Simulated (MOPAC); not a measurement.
# C3H12BP (SMILES [BH3-][P+](C)(C)C) at PM6-D3

What is the adiabatic ionisation energy of C3H12BP at PM6-D3? 

The calculation is run with MOPAC 23.2.5.

## (1) Starting point

C3H12BP has 17 atoms, charge 0, and is taken as a singlet. As SMILES, `[BH3-][P+](C)(C)C`. The shape was changed from the relaxed one by the stated rule. The run starts from this shape.

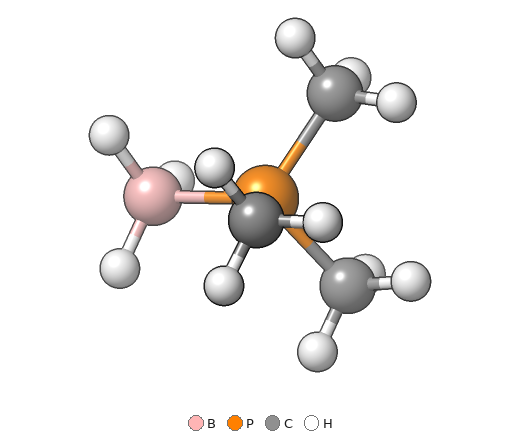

Viewed from a chosen angle; boron pink, phosphorus orange, carbon grey, hydrogen white.

## (2) A geometry optimisation at PM6-D3

Input file run.mop:

```
PM6-D3 PRECISE GNORM=0.01 CYCLES=300 EF DISP MULLIK THREADS=1 AUX(PRECISION=6)
C3H12BP optimise

B     -0.430379     1.051551    -1.730670
P     -0.026756     0.074998    -0.124517
C      1.705225     0.194229     0.518224
C     -0.289169    -1.738636    -0.211486
C     -0.995444     0.524709     1.384504
H     -0.197441     2.206900    -1.461326
H      0.302559     0.618467    -2.544403
H     -1.578166     0.857727    -1.924152
H      1.827521    -0.403638     1.396090
H      1.926958     1.232684     0.737075
H      2.382072    -0.156675    -0.274698
H     -0.011902    -2.226489     0.741383
H      0.339905    -2.138385    -0.986453
H     -1.314296    -1.939654    -0.453871
H     -0.838940     1.569091     1.621077
H     -0.723456    -0.099411     2.220382
H     -2.041122     0.358351     1.156786
```

The run is started by

```sh
$ mopac run.mop
```

run.out, shortened:

```text
MOPAC v23.2.5
PM6-D3 CALCULATION RESULTS
[...]
 *  GNORM      - EXIT WHEN GRADIENT NORM DROPS BELOW 0.010
[...]
          CARTESIAN COORDINATES
    NO.       ATOM           X           Y           Z
     1         B         -0.4304      1.0516     -1.7307
     2         P         -0.0268      0.0750     -0.1245
     3         C          1.7052      0.1942      0.5182
[... 13 lines of this table left out ...]
    17         H         -2.0411      0.3584      1.1568
           Empirical Formula: C3 H12 B P  =    17 atoms
      MOLECULAR POINT GROUP   :   C1
      RHF CALCULATION, NO. OF DOUBLY OCCUPIED LEVELS = 16
[...]
                              SUM =        -37.60355 KCAL/MOL = FINAL HEAT OF FORMATION
[... 1 line left out ...]
          TOTAL ENERGY            =       -729.78869 EV
          ELECTRONIC ENERGY       =      -3154.84643 EV
[... 8 lines left out ...]
          MOLECULAR WEIGHT        =         89.9116         POINT GROUP:  C3v
[... 30 lines left out ...]
           Empirical Formula: C3 H12 B P  =    17 atoms
      MOLECULAR POINT GROUP   :   C3v
[...]
              NET ATOMIC CHARGES AND DIPOLE CONTRIBUTIONS
  ATOM NO.   TYPE          CHARGE      No. of ELECS.   s-Pop       p-Pop       d-Pop
    1          B          -1.127518        4.1275     1.13248     2.99504
    2          P           1.047264        3.9527     1.25138     2.63506     0.06630
    3          C          -0.702626        4.7026     1.10150     3.60113
[... 13 lines of this table left out ...]
   17          H           0.203195        0.7968     0.79680
 DIPOLE           X         Y         Z       TOTAL
 POINT-CHG.     1.201    -3.003     4.844     5.824
 HYBRID         0.210    -0.526     0.848     1.019
 SUM            1.411    -3.529     5.691     6.843
[...]
 * JOB ENDED NORMALLY *
[...]
```

It took 0.51 s on 1 thread of Arm Neoverse N1, shared host.

The path in brief:

```csv
step,energy from the first frame kept (eV),largest force (eV/Å)
0,0.0000,1.3071
3,-0.1907,1.1757
6,-0.2690,0.3795
9,-0.2874,0.2047
12,-0.2996,0.2495
15,-0.3094,0.0741
18,-0.3113,0.0471
21,-0.3117,0.0198
24,-0.3122,0.0232
27,-0.3124,0.0066
30,-0.3124,0.0031
33,-0.3124,0.0021
36,-0.3124,0.0027
39,-0.3124,0.0012
42,-0.3124,0.0008
45,-0.3124,0.0016
48,-0.3124,0.0008
51,-0.3124,0.0009
54,-0.3124,0.0011
57,-0.3124,0.0008
60,-0.3124,0.0004
63,-0.3124,0.0004
66,-0.3124,0.0003
68,-0.3124,0.0002
```

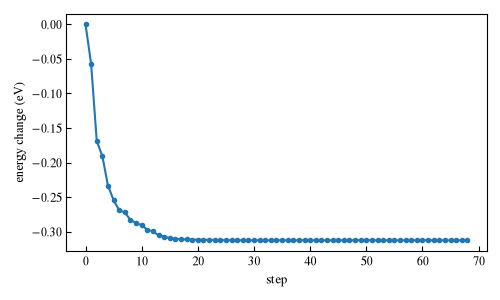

Energy along the run.

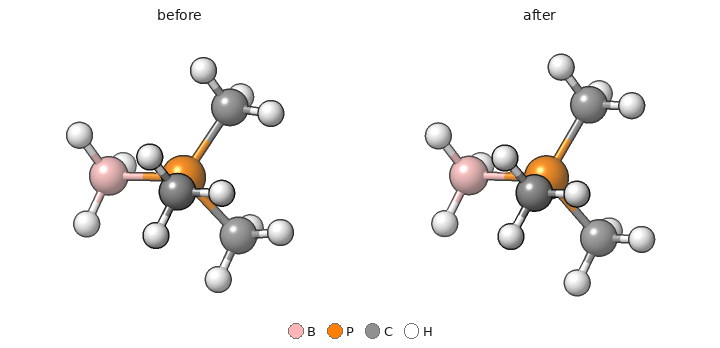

Before and after, at one scale.

After the run. Bond lengths: B1–P2 1.989 Å, P2–C3 1.865 Å, P2–C4 1.865 Å, P2–C5 1.865 Å, B1–H6 1.194 Å, B1–H7 1.194 Å, B1–H8 1.194 Å, C3–H9 1.095 Å, C3–H10 1.101 Å, C3–H11 1.101 Å, C4–H12 1.095 Å, C4–H13 1.101 Å, C4–H14 1.101 Å, C5–H15 1.101 Å, C5–H16 1.095 Å, C5–H17 1.101 Å. Some angles: B1–P2–C3 112.3°, B1–P2–C4 112.3°, B1–P2–C5 112.3°, C3–P2–C4 106.5°, C3–P2–C5 106.5°, C4–P2–C5 106.5°, P2–B1–H6 107.9°, P2–B1–H7 107.9°, P2–B1–H8 107.9°, P2–C3–H9 112.7°.

## (3) The doublet cation: a structure relaxation at PM6-D3

Input file c3h12bp.mop:

```
DOUBLET UHF CYCLES=300 CHARGE=1 GNORM=0.05 DISP PM6-D3 AUX(PRECISION=6) THREADS=1
C3H12BP optimise

B     -0.419741 1     1.054331 1    -1.698609 1
P     -0.009729 1     0.028723 1    -0.044420 1
C      1.766441 1     0.223981 1     0.488162 1
C     -0.300283 1    -1.800978 1    -0.254951 1
C     -1.057210 1     0.567423 1     1.400967 1
H     -0.206446 1     2.208081 1    -1.477776 1
H      0.289603 1     0.647419 1    -2.568463 1
H     -1.569519 1     0.875757 1    -1.966043 1
H      1.999334 1    -0.337450 1     1.398385 1
H      2.000130 1     1.284885 1     0.667017 1
H      2.446560 1    -0.112905 1    -0.309366 1
H     -0.074236 1    -2.372201 1     0.650895 1
H      0.317082 1    -2.196618 1    -1.076212 1
H     -1.347613 1    -1.994794 1    -0.533550 1
H     -0.908693 1     1.638971 1     1.605594 1
H     -0.835273 1     0.008854 1     2.315678 1
H     -2.126199 1     0.441447 1     1.169705 1
```

The run is started by

```sh
$ mopac c3h12bp.mop
```

c3h12bp.out:

```text
MOPAC v23.2.5
PM6-D3 CALCULATION RESULTS

 *  PM6-D3     - CORRECT DISPERSION USING D3 METHOD
 *  DOUBLET    - SPIN STATE DEFINED AS A DOUBLET
 *  UHF        - UNRESTRICTED HARTREE-FOCK CALCULATION
 *
 *
 *
 *                 CHARGE ON SYSTEM = +1
 *
 *
 *
 *  THREADS=1  - MULTI-THREADING NOT USED
 *  CYCLES=    - DO A MAXIMUM OF 300 STEPS
 *  GNORM      - EXIT WHEN GRADIENT NORM DROPS BELOW 0.050
 *  AUX        - OUTPUT AUXILIARY INFORMATION
 *  DISP       - PRINT DISPERSION AND HYDROGEN BOND ENERGIES
DOUBLET UHF CYCLES=300 CHARGE=1 GNORM=0.05 DISP PM6-D3 AUX(PRECISION=6) THREADS=1
 C3H12BP optimise

   ATOM   CHEMICAL          X               Y               Z
  NUMBER   SYMBOL      (ANGSTROMS)     (ANGSTROMS)     (ANGSTROMS)

     1       B         -0.41974100  *   1.05433100  *  -1.69860900  *
     2       P         -0.00972900  *   0.02872300  *  -0.04442000  *
     3       C          1.76644100  *   0.22398100  *   0.48816200  *
[... 13 lines of this table left out ...]
    17       H         -2.12619900  *   0.44144700  *   1.16970500  *

          CARTESIAN COORDINATES

    NO.       ATOM           X           Y           Z

     1         B         -0.4197      1.0543     -1.6986
     2         P         -0.0097      0.0287     -0.0444
     3         C          1.7664      0.2240      0.4882
[... 13 lines of this table left out ...]
    17         H         -2.1262      0.4414      1.1697

           Empirical Formula: C3 H12 B P  =    17 atoms

      MOLECULAR POINT GROUP   :   C3v

 DOUBLET STATE CALCULATION

          UHF CALCULATION, NO. OF ALPHA ELECTRONS =   16
                           NO. OF BETA  ELECTRONS =   15

          Geometry optimization using EF

          DIAGONAL MATRIX USED AS START HESSIAN

[... 33 lines left out ...]
          FINAL HEAT OF FORMATION =        138.01586 KCAL/MOL =     577.45836 KJ/MOL
[... 1 line left out ...]
          TOTAL ENERGY            =     -16653.71498 KCAL/MOL = ELECTRONIC ENERGY + CORE-CORE REPULSION
[... 2 lines left out ...]
          DISPERSION ENERGY       =         -2.76208 KCAL/MOL
                              SUM =        138.01586 KCAL/MOL = FINAL HEAT OF FORMATION
[... 1 line left out ...]
          TOTAL ENERGY            =       -722.17343 EV
          ELECTRONIC ENERGY       =      -3122.10505 EV
[... 10 lines left out ...]
          MOLECULAR WEIGHT        =         89.9116         POINT GROUP:  C1
[... 41 lines left out ...]
           BETA EIGENVALUES
 -30.85086 -29.98465 -29.90052 -25.22206 -22.47166 -20.18145 -19.85979 -19.78872
 -18.68001 -18.51805 -17.96829 -17.74360 -17.24645 -17.17872 -15.66114  -4.86632
  -3.89407  -2.39357  -1.89105  -1.44149  -1.28835  -0.41891   0.99007   1.04529
   1.06454   1.09321   1.13189   1.25600   1.28552   2.13704   2.20332   2.33864
 111.03575 111.09234 111.21852 111.84715 111.99548

              NET ATOMIC CHARGES AND DIPOLE CONTRIBUTIONS

  ATOM NO.   TYPE          CHARGE      No. of ELECS.   s-Pop       p-Pop       d-Pop
    1          B          -0.292797        3.2928     1.29020     2.00260
    2          P           0.981878        4.0181     1.24999     2.70535     0.06278
    3          C          -0.722933        4.7229     1.10421     3.61872
[... 13 lines of this table left out ...]
   17          H           0.225110        0.7749     0.77489
 DIPOLE           X         Y         Z       TOTAL
 POINT-CHG.     0.589     0.365    -2.186     2.294
 HYBRID         0.537    -0.824    -0.181     1.000
 SUM            1.127    -0.459    -2.367     2.662

          ATOMIC ORBITAL ELECTRON POPULATIONS

     Atom    s        px        py        pz      x^2-y^2     xz        z^2       yz        xy
    1  B   1.29020   0.79546   0.62600   0.58115
    2  P   1.24999   0.85790   0.88158   0.96587   0.01621   0.01328   0.01096   0.01159   0.01074
    3  C   1.10421   1.12434   1.25017   1.24421
    4  C   1.10562   1.24584   1.12810   1.24812
    5  C   1.10295   1.19869   1.24090   1.16119
    6  H   0.81953
    7  H   0.82349
    8  H   0.90523
    9  H   0.77404
   10  H   0.77352
   11  H   0.78310
   12  H   0.77245
   13  H   0.78236
   14  H   0.77506
   15  H   0.77268
   16  H   0.77838
   17  H   0.77489

                    (SZ)    =    0.500000
                    (S**2)  =    0.752327

          ATOMIC ORBITAL SPIN POPULATIONS

    Atom   Total    s     px     py     pz   x^2-y^2  xz     z^2    yz     xy
         Atomic
    1  B  0.9048  0.285  0.083  0.497  0.040
    2  P  0.0356  0.010  0.005 -0.009  0.028  0.000  0.000  0.000  0.000  0.000
    3  C -0.0029 -0.000 -0.002 -0.000 -0.000
[... 13 lines of this table left out ...]
   17  H  0.0002  0.000

 *                    *
 * JOB ENDED NORMALLY *
 *                    *

 TOTAL JOB TIME:             1.09 SECONDS

 == MOPAC DONE ==
```

Wall time 1.4 s (1 thread of Arm Neoverse N1, shared host).

Step by step:

```csv
step,energy from the first frame kept (eV),largest force (eV/Å)
0,0.0000,4.7099
6,-1.5051,1.6577
12,-2.3298,0.7636
18,-2.3622,0.1448
24,-2.3755,0.1028
30,-2.3833,0.0562
36,-2.3856,0.0218
42,-2.3860,0.0151
48,-2.3865,0.0149
54,-2.3872,0.2167
60,-2.3901,0.1384
66,-2.3915,0.0514
72,-2.3929,0.0184
78,-2.3932,0.0199
84,-2.3942,0.0370
90,-2.3944,0.0051
96,-2.3945,0.0101
102,-2.3944,0.0772
108,-2.3946,0.0055
114,-2.3947,0.0124
120,-2.3948,0.0043
126,-2.3948,0.0009
```

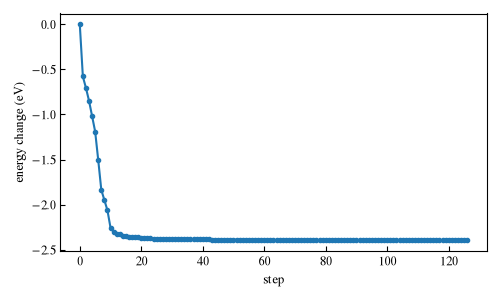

Energy along the run.

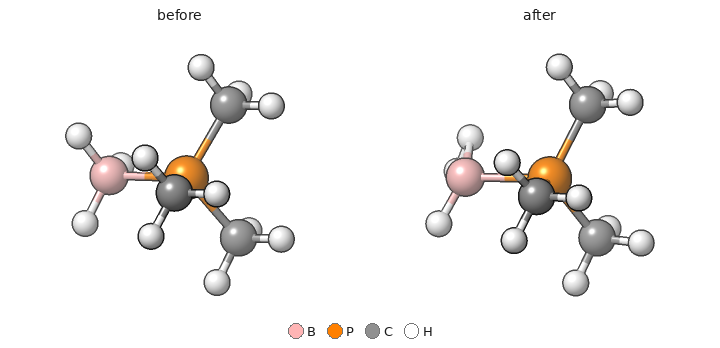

Before and after, at one scale.

After the run. Bond lengths: B1–P2 2.061 Å, P2–C3 1.844 Å, P2–C4 1.847 Å, P2–C5 1.842 Å, B1–H8 1.188 Å, C3–H9 1.107 Å, C3–H10 1.106 Å, C3–H11 1.102 Å, C4–H12 1.107 Å, C4–H13 1.102 Å, C4–H14 1.105 Å, C5–H15 1.107 Å, C5–H16 1.105 Å, C5–H17 1.106 Å, H6–H7 0.848 Å. Some angles: B1–P2–C3 111.1°, B1–P2–C4 110.4°, B1–P2–C5 105.7°, C3–P2–C4 109.4°, C3–P2–C5 110.1°, C4–P2–C5 110.1°, P2–B1–H8 116.7°, P2–C3–H9 112.5°, P2–C3–H10 112.3°, P2–C3–H11 113.2°.

## (4) Outcome

Level: PM6-D3.

| quantity | value |
| --- | --- |
| run 1, PM6-D3: total energy at the end | -26.81924 Eh |
| run 1, PM6-D3: dipole moment | 6.84 D |
| run 1, PM6-D3: HOMO energy | -10.31 eV |
| run 1, PM6-D3: LUMO energy | 2.01 eV |
| run 1, PM6-D3: HOMO–LUMO gap | 12.33 eV |
| run 1, PM6-D3: dispersion energy | -11.59 kJ/mol |
| run 1, PM6-D3: heat of formation | -37.6 kcal/mol |
| doublet cation: total energy at the end | -26.53938 Eh |
| doublet cation: HOMO energy (highest over α and β) | -12.68 eV |
| doublet cation: LUMO energy (lowest over α and β) | -4.87 eV |
| doublet cation: dispersion energy | -11.56 kJ/mol |
| doublet cation: heat of formation | 138.0 kcal/mol |
| doublet cation: ⟨S²⟩ | 0.752 |
| adiabatic ionisation energy (to the doublet cation, no zero-point term) | 7.616 eV |

**Reading.** The adiabatic ionisation energy (to the doublet cation, no zero-point term) is 7.62 eV (735 kJ/mol). The second species lost a bond as it relaxed, so this leads to another structure. The optimisation (run 1, PM6-D3) took 68 steps and changed the energy by -0.312 eV. The optimisation (doublet cation) took 126 steps and changed the energy by -2.395 eV. Bonds broke or formed on the way.
